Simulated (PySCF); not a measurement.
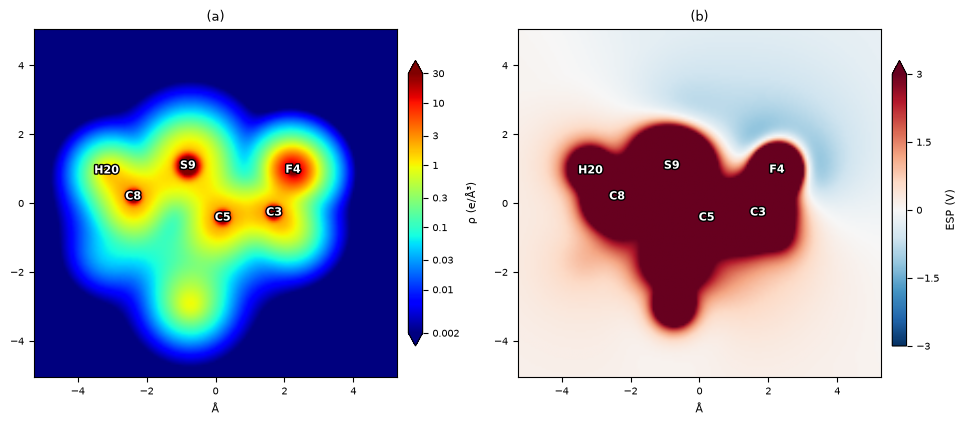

*C₆H₁₁FSSi. (a) total electron density; (b) molecular electrostatic potential on the plane of atoms C3, C5 and S9.*

Geometry: GFN2-xTB.

The calculation used PBE0/pcSseg-1, SCF density, gas phase, non-relativistic (PySCF 2.14.0).

```yaml
atoms:
  - { symbol: C, position_ang: [-2.2156, 0.8733, 1.0182] }
  - { symbol: C, position_ang: [-1.5884, 0.3797, -0.2598] }
  - { symbol: C, position_ang: [-1.6108, -1.0795, -0.5838] }
  - { symbol: F, position_ang: [-2.1995, -1.9366, 0.2959] }
  - { symbol: C, position_ang: [-0.3065, -0.4317, -0.2323] }
  - { symbol: Si, position_ang: [1.0828, -0.2097, -1.5030] }
  - { symbol: C, position_ang: [2.5225, -0.1060, -0.2594] }
  - { symbol: C, position_ang: [1.9171, 0.2132, 1.1011] }
  - { symbol: S, position_ang: [0.4414, -0.8237, 1.3723] }
  - { symbol: H, position_ang: [-2.1088, 0.1262, 1.8008] }
  - { symbol: H, position_ang: [-1.7347, 1.7938, 1.3451] }
  - { symbol: H, position_ang: [-3.2753, 1.0684, 0.8649] }
  - { symbol: H, position_ang: [-1.7015, 1.0553, -1.1020] }
  - { symbol: H, position_ang: [-1.7853, -1.4273, -1.5967] }
  - { symbol: H, position_ang: [0.8705, 1.0428, -2.2341] }
  - { symbol: H, position_ang: [1.1809, -1.3646, -2.3929] }
  - { symbol: H, position_ang: [3.2670, 0.6455, -0.5185] }
  - { symbol: H, position_ang: [3.0392, -1.0647, -0.2025] }
  - { symbol: H, position_ang: [1.6033, 1.2561, 1.1584] }
  - { symbol: H, position_ang: [2.5965, -0.0001, 1.9253] }
```

Q: What do the fields say about this system?

A:
- The plane passes through C, F, S and H nuclei.
- C–F (1.36 Å): the density is about 2.2 e/Å³ at the midpoint, with its minimum of 1.7 e/Å³ about 0.5 Å from C.
- C–C (1.50 Å): ρ is about 1.6 e/Å³ halfway.
- C–S (1.81 Å): ρ is about 1.2 e/Å³ halfway.
- C–H (1.09 Å): ρ is about 2 e/Å³ halfway.
- Outside the dense part of the molecule the potential is most negative (−1.2 V) near F4.

Time and hardware: the PBE0/pcSseg-1 NMR shielding run behind this (20 atoms in its input) took 1.8 min of wall time on one thread of Arm Neoverse N1, with a peak memory of 0.97 GiB. The host was shared, so the time is rough.
